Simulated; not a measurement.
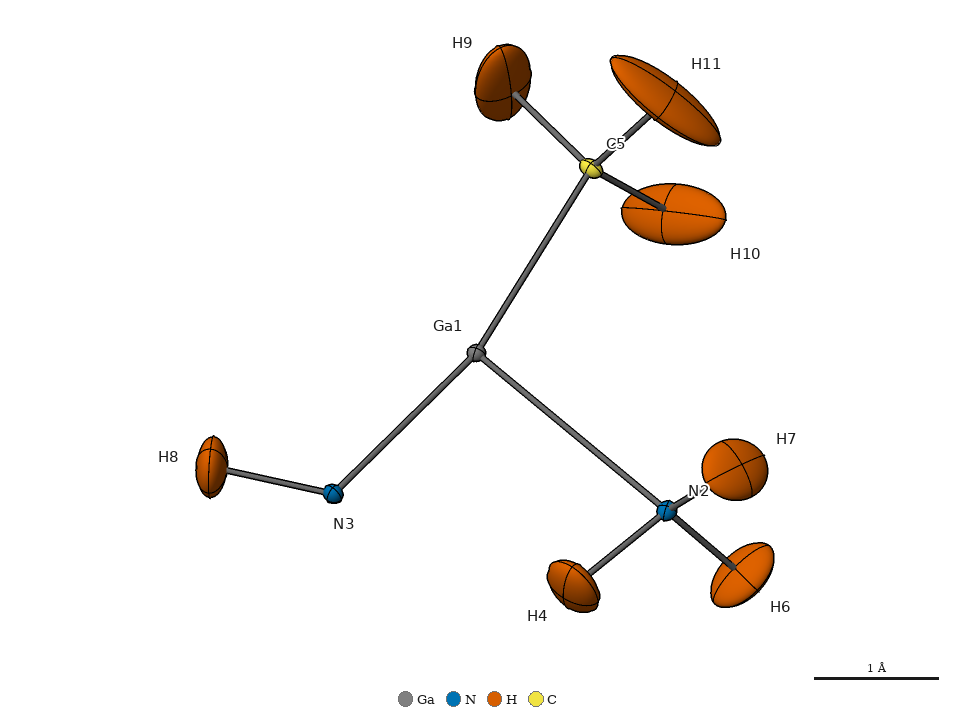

Displacement ellipsoids at the 50 % level, from the internal vibrations of the free molecule (harmonic, no overall translation or rotation; no half-axis is drawn under 0.075 Å). Vibrations computed with RKS PBE0-D4/def2-TZVP. Temperature: 100 K.

Question. Which atom has the largest mean-square displacement?

Answer. H10, H11, with U_eq = 0.0549 Å².

Question. Does H11 move more along its bond or across it?

Answer. Across it: the root-mean-square amplitude is 0.088 Å along the bond and up to 0.363 Å across, since bending and torsion are softer than stretching.

List U_eq and the three principal root-mean-square amplitudes for each kind of atom.

| atom | U_eq (Å²) | rms amplitudes (Å) |
| --- | --- | --- |
| Ga1 | 0.00049 | 0.015, 0.023, 0.027 |
| N2 | 0.0024 | 0.031, 0.052, 0.059 |
| N3 | 0.0028 | 0.037, 0.055, 0.062 |
| H4 | 0.0235 | 0.087, 0.159, 0.194 |
| C5 | 0.0030 | 0.044, 0.052, 0.067 |
| H6, H7 | 0.0254 | 0.076, 0.166, 0.207 |
| H8 | 0.0213 | 0.082, 0.157, 0.180 |
| H9 | 0.0519 | 0.092, 0.161, 0.348 |
| H10, H11 | 0.0549 | 0.086, 0.160, 0.363 |

Timing: a run of the PBE0-D4/def2-TZVP vibrational analysis behind this (11 atoms in its input) took 1.9 min of wall time on 4 threads of Arm Neoverse V2. Command: `dft run in.yaml --threads 4 --pin off --events-out ev --progress --plain --max-ram 9574MiB`. The host was shared, and the program was a development build.
